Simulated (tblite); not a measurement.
**Frequency calculation, with input and output: CH11AlN2Si2**

System: CH11AlN2Si2.
Method: GFN2-xTB harmonic vibrations, gas phase (tblite 0.8.0).

It belongs to a series of runs on one base structure; here: H on Si replaced by NHCH3.

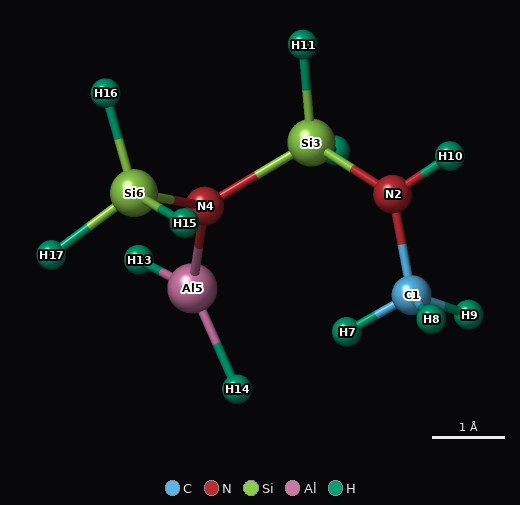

*The input geometry (ball-and-stick view, seen at a tilt; atoms are numbered from 1 in the order of the input). Sticks mark near contacts.*

Bond lengths as drawn: Al–H 1.54 to 1.55 Å, Al–N 1.80 Å, C–H 1.09 to 1.10 Å, C–N 1.44 Å, H–N 1.01 Å, H–Si 1.46 to 1.49 Å and N–Si 1.72 to 1.75 Å.

Input file
```
{"job": {"kind": "ir", "xc": "GFN2-xTB", "basis": "xTB"}, "charge": 0, "multiplicity": 1}
C     -2.109463    -0.090269    -0.654631
N     -1.574213    -0.663788     0.557293
Si     0.058715    -1.170128     0.697113
N      1.089461     0.127783     0.139796
Al     1.638484    -0.154204    -1.555527
Si     1.302933     1.532873     1.147843
H     -1.297874     0.424208    -1.173392
H     -2.894320     0.631476    -0.417980
H     -2.522472    -0.848451    -1.329129
H     -2.278505    -1.148373     1.091345
H      0.244461    -1.482066     2.109022
H      0.438950    -2.290375    -0.207028
H      2.981363    -0.858878    -1.846632
H      0.776547     0.263047    -2.774081
H      0.029453     2.218517     1.389122
H      1.889799     1.119771     2.425810
H      2.219684     2.400885     0.391145
```

The first line tells a small driver script what to run in tblite; the rest is the geometry in Å.

Launch command:
```bash
OMP_NUM_THREADS=1 python <driver script> task.json out
```

Log
```
mode    cm-1     km/mol
  1      40.7      0.20
  2      66.2      0.36
  3      82.8      0.35
  4     109.3      0.50
  5     125.0      0.69
  6     137.5      1.07
  7     154.4      4.22
  8     185.3      1.26
  9     229.8      5.20
 10     333.7      1.42
 11     445.9     58.07
 12     456.7     69.06
 13     470.2     10.07
 14     492.3     41.38
 15     560.4     69.12
 16     568.6    110.61
 17     574.6    133.51
 18     608.6     22.59
 19     732.7    259.45
 20     753.2     89.05
 21     763.6    316.58
 22     786.0    169.22
 23     798.6    554.99
 24     808.4    181.83
 25     827.6     87.17
 26     893.5    620.66
 27     975.7    470.61
 28    1054.6     33.66
 29    1107.1      2.72
 30    1155.5     62.73
 31    1353.8     63.03
 32    1410.4      0.36
 33    1475.3      3.45
 34    1493.2      2.10
 35    1748.2    359.42
 36    1783.9    212.09
 37    2020.7    391.70
 38    2161.0    327.56
 39    2211.2    388.59
 40    2224.4    175.13
 41    2301.3    367.79
 42    2908.9     66.26
 43    2966.0     47.88
 44    2969.4     24.39
 45    3452.8      2.34
```

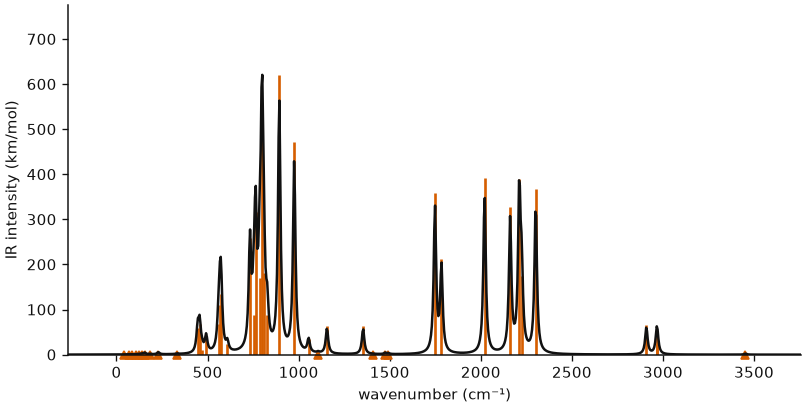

*Harmonic infrared spectrum, unscaled: sticks (degenerate modes added up, dark ones marked on the axis) with a Lorentzian envelope of 16 cm⁻¹ full width, scaled to the tallest stick.*

45 modes from 41 to 3453 cm⁻¹, none imaginary. The strongest line is at 894 cm⁻¹ (621 km/mol).

Key numbers

```csv
quantity,value
outcome,converged
total energy,−495.6694 eV
zero-point energy,69.7330 kcal/mol
hardware,"1 CPU thread, shared host"
wall time,1.2 s
peak memory,0.18 GiB
```

Hardware used: one thread of Intel Xeon Platinum 8259CL. The machine was shared with other jobs.
